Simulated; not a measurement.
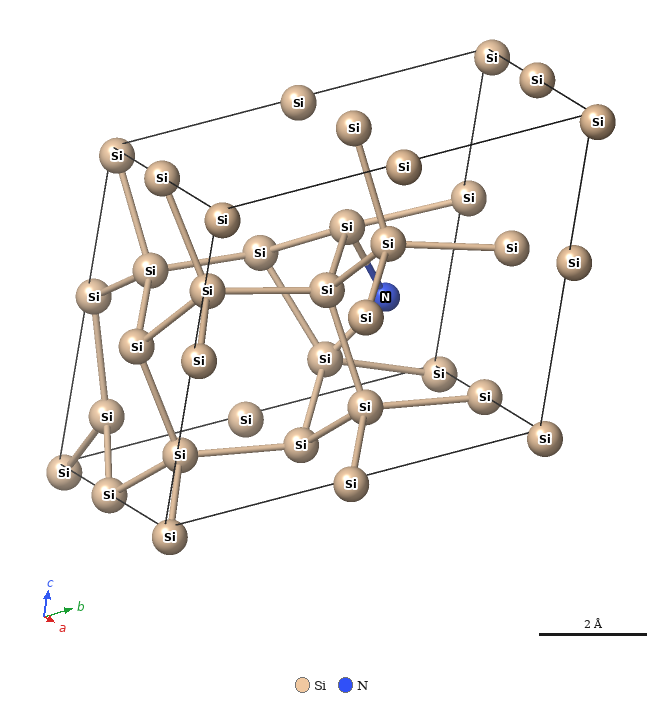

Figure 1. The input geometry (ball-and-stick view of the cell of the calculation, seen slightly off an axis). An atom can appear more than once, as a periodic image.

Nudged elastic band, with input and output: Si$_{16}$N (part 1 of 2)

The run: nudged elastic band of Si$_{16}$N (defect cell, 17 atoms in the cell). Method and program: DFT PBE-D3(BJ), scalar-relativistic, plane waves, PAW, spin-polarised.

The run did not end well. It belongs to a series of runs on one base structure; here: band between the two ends.

**What the program printed**
```
Warning: neb: disabling space-group detection — the band's intermediate images generally break the endpoint symmetry, so no spatial operation reduces the k-mesh or symmetrises the density, except that a semilocal band can use its path's symmetry ahead of convergence; time reversal is kept, so that k and −k are solved as one point where they differ and the mesh holds both, and exact exchange and, on two spinor components, a DFT+U term hold to it where the run has them: on two components no moment then forms, and a state that bears one, which a typed moment (crystal.atoms[].spin; refused beside efield: under a hybrid functional) reaches, can lie lower, under hf by electronvolts; crystal.symmetry.detect: false (a key that needs symmetry detection or time reversal refuses this as the deck is read) with time_reversal: false beside it drops time reversal too
Warning: between the path's two end points as given, atom 16 moves 4.122 Å, but a periodic copy of its final position lies 3.875 Å from its initial position (atoms with a nearer copy: 1). The path is placed between the positions as given. If the final geometry was wrapped back into the cell, it goes the long way round and its barrier is wrong: give each position of final_atoms that was wrapped, be it another atom's, in the copy that is meant, in a crystal or on a slab the one nearest to the atom's initial position, of atoms alone in their cell the one beside the others as in crystal.atoms, all in one place with crystal.atoms. If the atom really moves that far, or all atoms stand shifted by as much, ignore this warning
Engine: dft, x86_64-unknown-linux-gnu
Pseudopotentials: kind: paw
Pseudopotential: Si, paw, valence charge 4, recommended cutoff 420 eV (normal), Si.paw
Pseudopotential: N, paw, valence charge 5, recommended cutoff 420 eV (normal), N.paw
Functional definition: PBE
  parameter kappa = 0.804
  parameter beta = 0.06672455060314922
  exchange = pbe_x(kappa = kappa, mu = beta*pi^2/3)
  correlation = pbe_c(beta = beta)
parallel-image band execution: 2 concurrent image workers
NEB image 0
Crystal: 17 atoms, lattice volume = 320.206 Å³
Basis set: ecut = 420 eV, 6231 PW (Γ), exchange–correlation on 108×108×108 points (8 copies of the dense FFT grid, shifted against one another)
Bands: 52, of which v1, the nominal top of the filled ones, is band 35 counted from 1 (34 counted from 0)
Symmetry: 1 space group operations
k-points: 8
Non-local potential: Si, projectors of the file, l = 0: 2, l = 1: 2, l = 2: 2
Non-local potential: N, projectors of the file, l = 0: 2, l = 1: 2, l = 2: 1
PAW form: soft (Blöchl's): semilocal exchange-correlation on the pseudo side does not see the compensation charge
PAW one-centre angular grid: Si, 110 points (default); XC on 64 Gauss nodes
PAW one-centre angular grid: N, 110 points (default); XC on 64 Gauss nodes
Initial density: superposition of atomic densities (chi_scale 0.1, normalization cell, long waves kept (reshape's long-wave potential 0.28 eV rms))
Initial wavefunctions: pseudopotential atomic-orbital guess
Functional: x = pbe(κ = 0.804, μ = 0.2195149727645171), c = pbe(β = 0.06672455060314922)
SCF iter   1: F=—  HF=-10559.957884 eV  |F-HF|=—  |Δ(HF+E_count)|=         —  Δρ=2.31e-2 (↑2.31e-2 ↓2.31e-2)  dr2=7.55e0  dr2_m=0.00e0  M=0.000 μB ∫|m|=0.000 μB  β_m=0.30  ethr=3.10e-3  ⟨swp⟩=9.1  Hψ=2328  notcnv=0  defer=6
preconditioner: auto → Resta (q_TF=auto, 2.112 Å⁻¹)  ε∞=5.3  [insulator: Δε(μ)=0.363 eV  Ē_g=8.265 eV  σ=0.050 eV  W_gap=0.68  n_scr=58 (ndim 8)  ℏωp=17.2 eV  f_vac=0.000  D(μ)=8.44/eV (n_scr^D=58)  ε∞_Penn≈5.3]
spin=Collinear: Resta preconditioning applied to the charge; magnetization (m = ρ↑ − ρ↓) channel mixes plain (no charge-response kernel on spin).
SCF iter   2: F=—  HF=-10559.116537 eV  |F-HF|=—  |Δ(HF+E_count)|=   8.41e-1  Δρ=1.71e-2 (↑1.71e-2 ↓1.71e-2)  dr2=3.86e0  dr2_m=0.00e0  M=0.000 μB ∫|m|=0.000 μB  β_m=0.65  ethr=3.10e-3  ⟨swp⟩=1.4  Hψ=484  notcnv=0  defer=16
SCF iter   3: F=—  HF=-10558.398361 eV  |F-HF|=—  |Δ(HF+E_count)|=   7.18e-1  Δρ=6.92e-3 (↑6.92e-3 ↓6.92e-3)  dr2=8.57e-1  dr2_m=0.00e0  M=0.000 μB ∫|m|=0.000 μB  β_m=0.55  ethr=3.10e-3  ⟨swp⟩=2.9  Hψ=732  notcnv=0  defer=16
SCF iter   4: F=—  HF=-10558.268917 eV  |F-HF|=—  |Δ(HF+E_count)|=   1.29e-1  Δρ=1.28e-3 (↑1.28e-3 ↓1.28e-3)  dr2=3.55e-2  dr2_m=0.00e0  M=0.000 μB ∫|m|=0.000 μB  β_m=0.67  ethr=1.24e-3  ⟨swp⟩=2.9  Hψ=767  notcnv=0  defer=73
SCF iter   5: F=—  HF=-10558.279054 eV  |F-HF|=—  |Δ(HF+E_count)|=   1.01e-2  Δρ=4.28e-4 (↑4.28e-4 ↓4.28e-4)  dr2=3.36e-3  dr2_m=0.00e0  M=0.000 μB ∫|m|=0.000 μB  β_m=0.84  ethr=5.14e-5  ⟨swp⟩=2.4  Hψ=647  notcnv=0  defer=73
SCF iter   6: F=—  HF=-10558.282506 eV  |F-HF|=—  |Δ(HF+E_count)|=   3.45e-3  Δρ=1.27e-4 (↑1.27e-4 ↓1.27e-4)  dr2=1.79e-4  dr2_m=0.00e0  M=0.000 μB ∫|m|=0.000 μB  β_m=0.92  ethr=4.86e-6  ⟨swp⟩=2.0  Hψ=610  notcnv=0  defer=73
SCF iter   7: F=—  HF=-10558.282749 eV  |F-HF|=—  |Δ(HF+E_count)|=   2.44e-4  Δρ=1.38e-5 (↑1.38e-5 ↓1.38e-5)  dr2=2.94e-6  dr2_m=0.00e0  M=0.000 μB ∫|m|=0.000 μB  β_m=0.96  ethr=2.59e-7  ⟨swp⟩=2.0  Hψ=617  notcnv=0  defer=73
SCF iter   8: F=—  HF=-10558.282720 eV  |F-HF|=—  |Δ(HF+E_count)|=   2.97e-5  Δρ=3.61e-6 (↑3.61e-6 ↓3.61e-6)  dr2=3.12e-7  dr2_m=0.00e0  M=0.000 μB ∫|m|=0.000 μB  β_m=0.96  ethr=4.26e-9  ⟨swp⟩=2.0  Hψ=631  notcnv=0  defer=73
SCF iter   9: F=-10558.282720 eV  HF=-10558.282720 eV  |F-HF|=4.08e-9  |Δ(HF+E_count)|=   1.57e-7  Δρ=1.18e-6 (↑1.18e-6 ↓1.18e-6)  dr2=3.24e-8  dr2_m=0.00e0  M=0.000 μB ∫|m|=0.000 μB  ethr=1.45e-10  ⟨swp⟩=4.0  Hψ=1229  notcnv=0
WARN: dispersion: an atom stands within reach of a switch of its C6 between two reference coordination numbers of its element: through that C6 alone, e_disp changes by 0.025 eV or more while the distances to its neighbours run over a stretch of 0.05 Å that contains this geometry (sites counted from 0 in the run's list of atoms or, in a supercell that it derives, in that cell's: here a list of 17) — site 4 (Si): coordination number 3.118 (about 2.86 to 3.38 with every neighbour 0.05 Å farther or nearer), switch near 3.404 between the references 2.941 (weight 0.89) and 3.868 (weight 0.11), e_disp changing by some 0.05 eV. This is how the published method behaves, and the energy and the forces stay consistent. Where you compare this geometry's total energy with another's, compare their components.e_disp too, and, where the geometries are yours to choose, keep both on one side of the switch, which a site's coordination number tells: a relaxation that ends in reach of it can search the other side under relax.adjacent_minimum: search, except where no move that the cell, the constraints and the symmetry allow carries the atom there
SCF 1 converged in 9 iterations: F = -10558.282720 eV  dr2 = 3.24e-8
  greatest PAW one-centre occupation: 0.817 electrons in one spin orbital (limit 2), on the N atom at site 16 (counted from 0), in its partial waves of l = 0
NSCF: frozen V_eff on 8 k-points
NEB image 6
Initial density: superposition of atomic densities (chi_scale 0.1, normalization cell, long waves kept (reshape's long-wave potential 0.29 eV rms))
SCF iter   1: F=—  HF=-10561.723942 eV  |F-HF|=—  |Δ(HF+E_count)|=         —  Δρ=2.49e-2 (↑2.49e-2 ↓2.49e-2)  dr2=9.38e0  dr2_m=0.00e0  M=0.000 μB ∫|m|=0.000 μB  β_m=0.30  ethr=3.10e-3  ⟨swp⟩=8.6  Hψ=2314  notcnv=0  defer=10
preconditioner: auto → Kerker (q_TF=auto, 2.112 Å⁻¹)  [metal: Δε(μ)=0.040 eV  Ē_g=8.393 eV  σ=0.050 eV  W_gap=0.42  n_scr=58 (ndim 8)  ℏωp=17.2 eV  f_vac=0.000  D(μ)=5.47/eV (n_scr^D=26)]
spin=Collinear: Kerker preconditioning applied to the charge; magnetization (m = ρ↑ − ρ↓) channel mixes plain (no charge-response kernel on spin).
SCF iter   2: F=—  HF=-10560.794371 eV  |F-HF|=—  |Δ(HF+E_count)|=   9.30e-1  Δρ=1.91e-2 (↑1.91e-2 ↓1.91e-2)  dr2=5.74e0  dr2_m=0.00e0  M=0.000 μB ∫|m|=0.000 μB  β_m=0.65  ethr=3.10e-3  ⟨swp⟩=1.0  Hψ=480  notcnv=0  defer=19
preconditioner: auto → Resta (q_TF=auto, 2.112 Å⁻¹)  ε∞=5.2  [insulator: Δε(μ)=0.222 eV  Ē_g=8.371 eV  σ=0.050 eV  W_gap=0.58  n_scr=58 (ndim 8)  ℏωp=17.2 eV  f_vac=0.000  D(μ)=7.42/eV (n_scr^D=58)  ε∞_Penn≈5.2]
spin=Collinear: Resta preconditioning applied to the charge; magnetization (m = ρ↑ − ρ↓) channel mixes plain (no charge-response kernel on spin).
SCF iter   3: F=—  HF=-10559.377158 eV  |F-HF|=—  |Δ(HF+E_count)|=    1.42e0  Δρ=3.45e-3 (↑3.45e-3 ↓3.45e-3)  dr2=1.58e-1  dr2_m=0.00e0  M=0.000 μB ∫|m|=0.000 μB  β_m=0.66  ethr=3.10e-3  ⟨swp⟩=3.1  Hψ=708  notcnv=0  defer=19
SCF iter   4: F=—  HF=-10559.378289 eV  |F-HF|=—  |Δ(HF+E_count)|=   1.13e-3  Δρ=1.64e-3 (↑1.64e-3 ↓1.64e-3)  dr2=4.53e-2  dr2_m=0.00e0  M=0.000 μB ∫|m|=0.000 μB  β_m=0.72  ethr=2.29e-4  ⟨swp⟩=3.0  Hψ=853  notcnv=0  defer=80
SCF iter   5: F=—  HF=-10559.388490 eV  |F-HF|=—  |Δ(HF+E_count)|=   1.02e-2  Δρ=5.60e-4 (↑5.60e-4 ↓5.60e-4)  dr2=7.35e-3  dr2_m=0.00e0  M=0.000 μB ∫|m|=0.000 μB  β_m=0.77  ethr=6.56e-5  ⟨swp⟩=2.0  Hψ=612  notcnv=0  defer=80
SCF iter   6: F=—  HF=-10559.391891 eV  |F-HF|=—  |Δ(HF+E_count)|=   3.40e-3  Δρ=1.58e-4 (↑1.58e-4 ↓1.58e-4)  dr2=6.09e-4  dr2_m=0.00e0  M=0.000 μB ∫|m|=0.000 μB  β_m=0.87  ethr=1.06e-5  ⟨swp⟩=2.1  Hψ=526  notcnv=0  defer=80
SCF iter   7: F=—  HF=-10559.392317 eV  |F-HF|=—  |Δ(HF+E_count)|=   4.26e-4  Δρ=3.42e-5 (↑3.42e-5 ↓3.42e-5)  dr2=2.81e-5  dr2_m=0.00e0  M=0.000 μB ∫|m|=0.000 μB  β_m=0.94  ethr=8.82e-7  ⟨swp⟩=2.0  Hψ=606  notcnv=0  defer=80
SCF iter   8: F=—  HF=-10559.392317 eV  |F-HF|=—  |Δ(HF+E_count)|=   2.67e-7  Δρ=9.03e-6 (↑9.03e-6 ↓9.03e-6)  dr2=1.65e-6  dr2_m=0.00e0  M=0.000 μB ∫|m|=0.000 μB  β_m=0.97  ethr=4.07e-8  ⟨swp⟩=2.0  Hψ=614  notcnv=0  defer=80
SCF iter   9: F=—  HF=-10559.392319 eV  |F-HF|=—  |Δ(HF+E_count)|=   1.82e-6  Δρ=2.11e-6 (↑2.11e-6 ↓2.11e-6)  dr2=1.10e-7  dr2_m=0.00e0  M=0.000 μB ∫|m|=0.000 μB  β_m=0.98  ethr=2.39e-9  ⟨swp⟩=2.0  Hψ=613  notcnv=0  defer=80
SCF iter  10: F=-10559.392319 eV  HF=-10559.392319 eV  |F-HF|=1.68e-9  |Δ(HF+E_count)|=   8.23e-8  Δρ=6.02e-7 (↑6.02e-7 ↓6.02e-7)  dr2=1.00e-8  dr2_m=0.00e0  M=0.000 μB ∫|m|=0.000 μB  ethr=1.45e-10  ⟨swp⟩=4.0  Hψ=1146  notcnv=0
SCF 2 converged in 10 iterations: F = -10559.392319 eV  dr2 = 1.00e-8
  greatest PAW one-centre occupation: 0.804 electrons in one spin orbital (limit 2), on the N atom at site 16 (counted from 0), in its partial waves of l = 0
[...]
NSCF: frozen V_eff on 8 k-points
NEB end point (image 0): max|allowed force component| = 6.078e-3 eV/Å (the criterion of neb.relax_end_points is 1.000e-2)
NEB end point (image 6): max|allowed force component| = 1.816e-2 eV/Å (the criterion of neb.relax_end_points is 1.000e-2)
NEB image 1
preconditioner: auto → Resta (q_TF=auto, 2.112 Å⁻¹)  ε∞=5.5  [insulator: Δε(μ)=0.120 eV  Ē_g=8.131 eV  σ=0.050 eV  W_gap=0.91  n_scr=58 (ndim 8)  ℏωp=17.2 eV  f_vac=0.000  D(μ)=1.42/eV (n_scr^D=0)  ε∞_Penn≈5.5]
spin=Collinear: Resta preconditioning applied to the charge; magnetization (m = ρ↑ − ρ↓) channel mixes plain (no charge-response kernel on spin).
preconditioner: auto → Kerker (q_TF=auto, 2.112 Å⁻¹)  [metal: Δε(μ)=0.036 eV  Ē_g=8.172 eV  σ=0.050 eV  W_gap=0.35  n_scr=58 (ndim 8)  ℏωp=17.2 eV  f_vac=0.000  D(μ)=9.68/eV (n_scr^D=64)]
spin=Collinear: Kerker preconditioning applied to the charge; magnetization (m = ρ↑ − ρ↓) channel mixes plain (no charge-response kernel on spin).
  greatest PAW one-centre occupation: 0.827 electrons in one spin orbital (limit 2), on the N atom at site 16 (counted from 0), in its partial waves of l = 0
NEB image 2
preconditioner: auto → Resta (q_TF=auto, 2.112 Å⁻¹)  ε∞=5.5  [insulator: Δε(μ)=0.188 eV  Ē_g=8.117 eV  σ=0.050 eV  W_gap=0.99  n_scr=58 (ndim 8)  ℏωp=17.2 eV  f_vac=0.000  D(μ)=0.18/eV (n_scr^D=0)  ε∞_Penn≈5.5]
spin=Collinear: Resta preconditioning applied to the charge; magnetization (m = ρ↑ − ρ↓) channel mixes plain (no charge-response kernel on spin).
  greatest PAW one-centre occupation: 0.831 electrons in one spin orbital (limit 2), on the N atom at site 16 (counted from 0), in its partial waves of l = 0
NEB image 3
preconditioner: auto → Resta (q_TF=auto, 2.112 Å⁻¹)  ε∞=5.5  [insulator: Δε(μ)=0.088 eV  Ē_g=8.083 eV  σ=0.050 eV  W_gap=0.52  n_scr=58 (ndim 8)  ℏωp=17.2 eV  f_vac=0.000  D(μ)=7.95/eV (n_scr^D=58)  ε∞_Penn≈5.5]
spin=Collinear: Resta preconditioning applied to the charge; magnetization (m = ρ↑ − ρ↓) channel mixes plain (no charge-response kernel on spin).
preconditioner: auto → Kerker (q_TF=auto, 2.112 Å⁻¹)  [metal: Δε(μ)=0.022 eV  Ē_g=8.136 eV  σ=0.050 eV  W_gap=0.24  n_scr=58 (ndim 8)  ℏωp=17.2 eV  f_vac=0.000  D(μ)=8.61/eV (n_scr^D=58)]
spin=Collinear: Kerker preconditioning applied to the charge; magnetization (m = ρ↑ − ρ↓) channel mixes plain (no charge-response kernel on spin).
  greatest PAW one-centre occupation: 0.830 electrons in one spin orbital (limit 2), on the N atom at site 16 (counted from 0), in its partial waves of l = 0
NEB image 4
preconditioner: auto → Kerker (q_TF=auto, 2.112 Å⁻¹)  [metal: Δε(μ)=0.024 eV  Ē_g=8.100 eV  σ=0.050 eV  W_gap=0.26  n_scr=58 (ndim 8)  ℏωp=17.2 eV  f_vac=0.000  D(μ)=8.13/eV (n_scr^D=58)]
spin=Collinear: Kerker preconditioning applied to the charge; magnetization (m = ρ↑ − ρ↓) channel mixes plain (no charge-response kernel on spin).
WARN: dispersion: an atom stands within reach of a switch of its C6 between two reference coordination numbers of its element: through that C6 alone, e_disp changes by 0.025 eV or more while the distances to its neighbours run over a stretch of 0.05 Å that contains this geometry (sites counted from 0 in the run's list of atoms or, in a supercell that it derives, in that cell's: here a list of 17) — site 9 (Si): coordination number 3.612 (about 3.42 to 3.81 with every neighbour 0.05 Å farther or nearer), switch near 3.404 between the references 3.868 (weight 0.82) and 2.941 (weight 0.18), e_disp changing by some 0.04 eV. This is how the published method behaves, and the energy and the forces stay consistent. Where you compare this geometry's total energy with another's, compare their components.e_disp too, and, where the geometries are yours to choose, keep both on one side of the switch, which a site's coordination number tells: a relaxation that ends in reach of it can search the other side under relax.adjacent_minimum: search, except where no move that the cell, the constraints and the symmetry allow carries the atom there
  greatest PAW one-centre occupation: 0.832 electrons in one spin orbital (limit 2), on the N atom at site 16 (counted from 0), in its partial waves of l = 0
NEB image 5
preconditioner: auto → Kerker (q_TF=auto, 2.112 Å⁻¹)  [metal: Δε(μ)=0.055 eV  Ē_g=8.209 eV  σ=0.050 eV  W_gap=0.45  n_scr=58 (ndim 8)  ℏωp=17.2 eV  f_vac=0.000  D(μ)=9.42/eV (n_scr^D=58)]
spin=Collinear: Kerker preconditioning applied to the charge; magnetization (m = ρ↑ − ρ↓) channel mixes plain (no charge-response kernel on spin).
preconditioner: auto → Resta (q_TF=auto, 2.112 Å⁻¹)  ε∞=5.4  [insulator: Δε(μ)=0.065 eV  Ē_g=8.217 eV  σ=0.050 eV  W_gap=0.55  n_scr=58 (ndim 8)  ℏωp=17.2 eV  f_vac=0.000  D(μ)=9.37/eV (n_scr^D=58)  ε∞_Penn≈5.4]
spin=Collinear: Resta preconditioning applied to the charge; magnetization (m = ρ↑ − ρ↓) channel mixes plain (no charge-response kernel on spin).
  greatest PAW one-centre occupation: 0.816 electrons in one spin orbital (limit 2), on the N atom at site 16 (counted from 0), in its partial waves of l = 0
NEB iter   1: max|band force component| = 3.570e0 eV/Å  barrier→ = 2.3814 eV  barrier← = 3.4910 eV  Δτ_max = 0.2000 Å  (69 SCF iters)
  M     (μB):  +0.0000  +0.0000  +0.0000  +0.0000  +0.0000  +0.0000  +0.0000
  M_abs (μB):   0.0000   0.0000   0.0000   0.0000   0.0000   0.0000   0.0000
NEB image 1
Initial density: handed on by an earlier stage of this run
Initial wavefunctions: those handed on with the density
preconditioner: auto → Resta (q_TF=auto, 2.112 Å⁻¹)  ε∞=5.5  [insulator: Δε(μ)=0.053 eV  Ē_g=8.160 eV  σ=0.050 eV  W_gap=0.55  n_scr=58 (ndim 8)  ℏωp=17.2 eV  f_vac=0.000  D(μ)=4.25/eV (n_scr^D=14)  ε∞_Penn≈5.5]
spin=Collinear: Resta preconditioning applied to the charge; magnetization (m = ρ↑ − ρ↓) channel mixes plain (no charge-response kernel on spin).
preconditioner: auto → Kerker (q_TF=auto, 2.112 Å⁻¹)  [metal: Δε(μ)=0.044 eV  Ē_g=8.144 eV  σ=0.050 eV  W_gap=0.46  n_scr=58 (ndim 8)  ℏωp=17.2 eV  f_vac=0.000  D(μ)=5.68/eV (n_scr^D=26)]
spin=Collinear: Kerker preconditioning applied to the charge; magnetization (m = ρ↑ − ρ↓) channel mixes plain (no charge-response kernel on spin).
  greatest PAW one-centre occupation: 0.825 electrons in one spin orbital (limit 2), on the N atom at site 16 (counted from 0), in its partial waves of l = 0
NEB image 2
preconditioner: auto → Kerker (q_TF=auto, 2.112 Å⁻¹)  [metal: Δε(μ)=0.040 eV  Ē_g=8.186 eV  σ=0.050 eV  W_gap=0.42  n_scr=58 (ndim 8)  ℏωp=17.2 eV  f_vac=0.000  D(μ)=5.72/eV (n_scr^D=26)]
spin=Collinear: Kerker preconditioning applied to the charge; magnetization (m = ρ↑ − ρ↓) channel mixes plain (no charge-response kernel on spin).
NEB image 3
preconditioner: auto → Kerker (q_TF=auto, 2.112 Å⁻¹)  [metal: Δε(μ)=0.032 eV  Ē_g=8.179 eV  σ=0.050 eV  W_gap=0.35  n_scr=58 (ndim 8)  ℏωp=17.2 eV  f_vac=0.000  D(μ)=7.86/eV (n_scr^D=58)]
spin=Collinear: Kerker preconditioning applied to the charge; magnetization (m = ρ↑ − ρ↓) channel mixes plain (no charge-response kernel on spin).
NEB image 4
eigensolver tolerance schedule calibrated: the retry pair's looser diagonalisation under-reported the residual by θ = 0.06 (0.11/decade); ethr = c·dr2/N_el runs at the constant in force after the calibration composes with the one it found (an armed cap, an earlier calibration), c = 8.7e-2
preconditioner: auto → Kerker (q_TF=auto, 2.112 Å⁻¹)  [metal: Δε(μ)=0.019 eV  Ē_g=8.154 eV  σ=0.050 eV  W_gap=0.21  n_scr=58 (ndim 8)  ℏωp=17.2 eV  f_vac=0.000  D(μ)=6.35/eV (n_scr^D=26)]
spin=Collinear: Kerker preconditioning applied to the charge; magnetization (m = ρ↑ − ρ↓) channel mixes plain (no charge-response kernel on spin).
  greatest PAW one-centre occupation: 0.829 electrons in one spin orbital (limit 2), on the N atom at site 16 (counted from 0), in its partial waves of l = 0
NEB image 5
preconditioner: auto → Resta (q_TF=auto, 2.112 Å⁻¹)  ε∞=5.4  [insulator: Δε(μ)=0.065 eV  Ē_g=8.240 eV  σ=0.050 eV  W_gap=0.56  n_scr=58 (ndim 8)  ℏωp=17.2 eV  f_vac=0.000  D(μ)=10.96/eV (n_scr^D=64)  ε∞_Penn≈5.4]
spin=Collinear: Resta preconditioning applied to the charge; magnetization (m = ρ↑ − ρ↓) channel mixes plain (no charge-response kernel on spin).
  greatest PAW one-centre occupation: 0.812 electrons in one spin orbital (limit 2), on the N atom at site 16 (counted from 0), in its partial waves of l = 0
NEB iter   2: max|band force component| = 2.631e0 eV/Å  barrier→ = 0.6373 eV  barrier← = 1.7469 eV  Δτ_max = 0.2000 Å  (43 SCF iters)
[... from here on the SCF iterations and repeated set-up lines of each step are left out, up to the last step ...]
NEB image 1
NEB image 2
NEB image 3
NEB image 4
NEB image 5
NEB iter   3: max|band force component| = 3.374e0 eV/Å  barrier→ = 0.0000 eV  barrier← = 1.1096 eV  Δτ_max = 0.1022 Å  (40 SCF iters)
NEB image 1
NEB image 2
NEB image 3
NEB image 4
NEB image 5
NEB iter   4: max|band force component| = 2.044e0 eV/Å  barrier→ = 0.0000 eV  barrier← = 1.1096 eV  Δτ_max = 0.2000 Å  (38 SCF iters)
NEB image 1
NEB image 2
NEB image 3
NEB image 4
NEB image 5
NEB iter   5: max|band force component| = 2.695e0 eV/Å  barrier→ = 0.0000 eV  barrier← = 1.1096 eV  Δτ_max = 0.1011 Å  (41 SCF iters)
NEB image 1
NEB image 2
NEB image 3
NEB image 4
NEB image 5
NEB iter   6: max|band force component| = 5.414e-1 eV/Å  barrier→ = 0.0000 eV  barrier← = 1.1096 eV  Δτ_max = 0.1839 Å  (39 SCF iters)
NEB image 1
NEB image 2
NEB image 3
NEB image 4
NEB image 5
NEB iter   7: max|band force component| = 6.330e-1 eV/Å  barrier→ = -0.7935 eV  barrier← = 0.3161 eV  CI = image 2  Δτ_max = 0.2000 Å  (39 SCF iters)
NEB image 1
NEB image 2
NEB image 3
NEB image 4
NEB image 5
NEB iter   8: max|band force component| = 6.737e-1 eV/Å  barrier→ = -0.7722 eV  barrier← = 0.3374 eV  CI = image 2  Δτ_max = 0.2000 Å  (39 SCF iters)
NEB image 1
NEB image 2
NEB image 3
NEB image 4
NEB image 5
NEB iter   9: max|band force component| = 1.562e0 eV/Å  barrier→ = -0.8648 eV  barrier← = 0.2448 eV  CI = image 5  Δτ_max = 0.0981 Å  (39 SCF iters)
NEB image 1
NEB image 2
NEB image 3
NEB image 4
NEB image 5
NEB iter  10: max|band force component| = 9.524e-1 eV/Å  barrier→ = -0.8208 eV  barrier← = 0.2888 eV  CI = image 5  Δτ_max = 0.1972 Å  (39 SCF iters)
NEB image 1
NEB image 2
NEB image 3
NEB image 4
NEB image 5
NEB iter  11: max|band force component| = 1.191e0 eV/Å  barrier→ = -0.6007 eV  barrier← = 0.5089 eV  CI = image 2  Δτ_max = 0.1839 Å  (38 SCF iters)
NEB image 1
NEB image 2
NEB image 3
NEB image 4
NEB image 5
NEB iter  12: max|band force component| = 1.559e0 eV/Å  barrier→ = -0.4483 eV  barrier← = 0.6613 eV  CI = image 2  Δτ_max = 0.1007 Å  (37 SCF iters)
  M     (μB):  +0.0000  +0.0000  +0.0000  +0.0000  +0.0000  +0.0000  +0.0000
  M_abs (μB):   0.0000   0.0000   0.0000   0.0000   0.0000   0.0000   0.0000
NEB image 1
preconditioner: auto → Resta (q_TF=auto, 2.112 Å⁻¹)  ε∞=5.3  [insulator: Δε(μ)=0
[...]
NEB iter  38: max|band force component| = 6.176e-1 eV/Å  barrier→ = -0.9972 eV  barrier← = 0.1124 eV  CI = image 3  Δτ_max = 0.2000 Å  (35 SCF iters)
  M     (μB):  +0.0000  +0.0000  +0.0000  +0.0000  +0.0000  +0.0000  +0.0000
  M_abs (μB):   0.0000   0.0000   0.0000   0.0000   0.0000   0.0000   0.0000
```

The PBE-D3(BJ) path search behind this (17 atoms in its input) lasted 12 min of wall time on 2 threads of AMD EPYC 7B13 (Zen 3), with a peak memory of 1.5 GiB. Command: `dft run input.yaml --threads 2 --pin off --max-ram 5120MiB --backend cpu --events-out ev --progress --plain --runs-dir out`. The host was shared with other jobs. The program was a development build.
